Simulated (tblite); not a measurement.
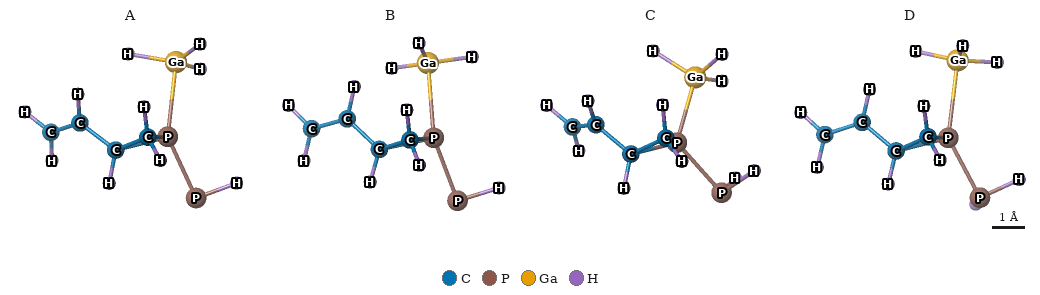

4 geometries from one relaxation of C$_{4}$H$_{11}$GaP$_{2}$, in shuffled order. A ball-and-stick model, seen at a tilt.

Method: GFN2-xTB geometry optimisation, gas phase (tblite 0.8.0). 

Question: Order the frames from highest to lowest energy.

Answer: C, A, D, B. They are steps 0, 53, 105, 180, at +0.827 eV, +0.130 eV, +0.047 eV relative to the last. The largest move after the best rigid fit is that of an H atom, 1.46 Å. Largest moves by element: H 1.46 Å, P 0.60 Å, C 0.55 Å, Ga 0.52 Å. Among the contacts that change: Ga–P 2.289 → 2.555 Å, Ga–H 1.618 → 1.548 Å, H–P 1.460 → 1.396 Å, C–C 1.451 → 1.498 Å. Bond angles that change, for instance: P–P–Ga 118.0° → 149.1°, C–P–Ga 124.5° → 102.9°, C–P–P 116.5° → 100.2°. Among other motions, torsion angles change about C–C by about 55°. Over 180 geometry steps the energy falls by 0.827 eV.

Run time: the GFN2-xTB geometry optimisation behind this (18 atoms in its input) needed 1.4 s of wall time on one thread of Arm Neoverse V2, with a peak memory of 0.18 GiB. The host was shared, so the time is rough.
